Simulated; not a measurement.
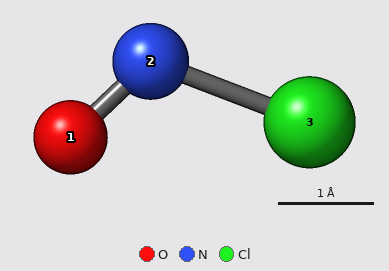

Figure 1. The structure as given in the input (ball-and-stick view, seen on its broad side; atoms are numbered from 1 in the order of the input). Bond lengths as drawn: Cl–N 1.79 Å and N–O 1.16 Å.

# Single-point calculation, with input and output: NClO

NClO, computed with PBE/aug-cc-pVDZ, RKS, dispersion D4.

**What the program printed**
```
Functional definition: PBE
  name "PBE"
  parameter kappa = 0.804
  parameter beta = 0.06672455060314922
  exchange = pbe_x(kappa = kappa, mu = beta*pi^2/3)
  correlation = pbe_c(beta = beta)
1119 factors; their error is unknown
mean field evaluation 1: about -16046.9913 eV, gradient 3.6e1 eV
mean field evaluation 2: about -16023.4233 eV, gradient 1.1e2 eV
mean field evaluation 4: about -16048.8826 eV, gradient 1.7e1 eV
mean field evaluation 8: about -16049.6317 eV, gradient 1.5e-1 eV
mean field evaluation 16: about -16049.6101 eV, gradient 9.0e-5 eV
mean field -16049.61012380 eV, -589.8122932334 hartree, gradient 1.1e-5 eV, S^2 0.000000; 0 other end points of the search recorded, 0 dependent functions left out
reference -16049.61017190 eV, -589.8122950008 hartree; 16, 16 occupied and 126, 126 virtual orbitals, 1119 factors
Total energy: -16049.65172696 eV, -589.8138221212 hartree
```

The run was set up as follows.

**Input file**
```yaml
crystal:
  periodic: [false, false, false]
  atoms:
    - symbol: O
      position_ang: [0.826310, -0.690290, -2.743350]
    - symbol: "N"
      position_ang: [0.515020, -0.765480, -3.861810]
    - symbol: Cl
      position_ang: [1.668540, -0.055800, -5.037450]
basis:
  gaussian:
    orbitals: aug-cc-pVDZ
    ghost_atoms: [{symbol: O, position_ang: [0.332300, 1.015250, 0.295330]}, {symbol: N, position_ang: [0.330220, -0.248730, 0.154080]}, {symbol: O, position_ang: [-0.662520, -0.766520, -0.449410]}]
magnetization:
  spin_polarized: false
hamiltonian:
  xc: pbe
  dispersion: d4
```

Run as:
```bash
dft run in.yaml --threads 1 --pin off --max-ram 2610MiB --events-out events.jsonl --progress --plain --runs-dir runs
```

**Results in brief**

```csv
quantity,value
outcome,converged
total energy,−589.813822 hartree
SCF energy,−589.812295 hartree
dispersion energy,−0.001527 hartree
basis functions,142
SCF solution under orbital rotations,stable
hardware,"1 thread of Intel Xeon @ 2.50GHz (Skylake/Cascade Lake), 189 GiB of memory available, shared host"
wall time,4.8 s
peak memory,0.17 GiB
```
